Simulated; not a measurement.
## Abstraction of F: C2H2F2Si + SiH(CH3)F → C2H2FSi + SiH(CH3)F2

Species: C2H2F2Si `C#C[SiH](F)F`, singlet; SiH(CH3)F, doublet; C2H2FSi `C#C[SiH]F`, doublet; SiH(CH3)F2, singlet. A radical takes F: the energy is the difference in strength between two Si–F bonds in different surroundings.

Shapes, held fixed at every level: PBE0-D4/def2-TZVP. Programs: an electronic-structure code. The zero-point and thermal change to 298 K, harmonic and unscaled (PBE0-D4/def2-TZVP), is -0.3 kJ/mol.

```tsv
level	kind	ΔH(298 K) (kJ/mol)	less CCSD(T)/CBS estimate
r2SCAN-D4/def2-TZVPP	meta-GGA	-12.9	-5.7
BHLYP-D4/def2-TZVPP	global hybrid	-9.8	-2.6
wB97M-V/def2-TZVPP	range-separated hybrid	-10.0	-2.8
wB97X-V/def2-TZVPP	range-separated hybrid	-9.2	-2.0
B2PLYP/def2-TZVPP	double hybrid	-9.3	-2.1
CCSD/def2-SVP	coupled cluster or CI	-8.2	-1.0
CCSD(T)/CBS estimate	coupled cluster or CI	-7.2	0.0
```

The highest level, CCSD(T)/CBS estimate, gives ΔH(298 K) = -7.2 kJ/mol; the levels span -12.9 to -7.2. The column of differences is taken from that level and isn't an error. No measured value is set beside it here. Spin contamination: C2H2FSi (⟨S²⟩ up to 0.82). Open shells run unrestricted. The CBS estimate extrapolates MP2 from def2-TZVPP and def2-QZVPP and adds CCSD(T) − MP2 in the triple-zeta set, cores frozen.

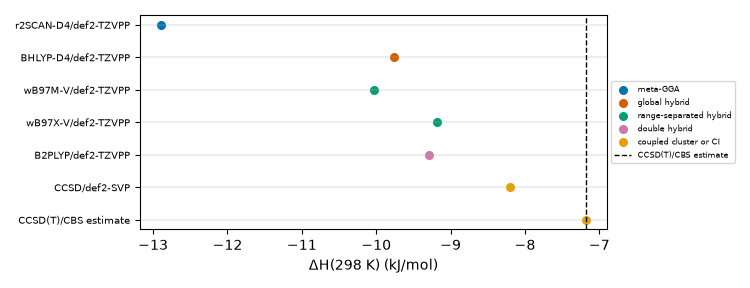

The values of the table, level by level.

Timing: 28 of the runs behind this (inputs of 6 to 8 atoms) needed 1.9 s to 2.3 min of wall time each (median 8 s), on 2 threads of AMD EPYC 7R13 (where recorded). Among them: CCSD(T)/def2-SVP single point (4 runs), 1.9 to 8.5 s each; PBE0-D4/def2-TZVP vibrational analysis (4 runs), 52 s to 2.3 min each. The times give a sense of scale, and aren't a controlled comparison. Some hosts were shared with other jobs. The program was a development build.
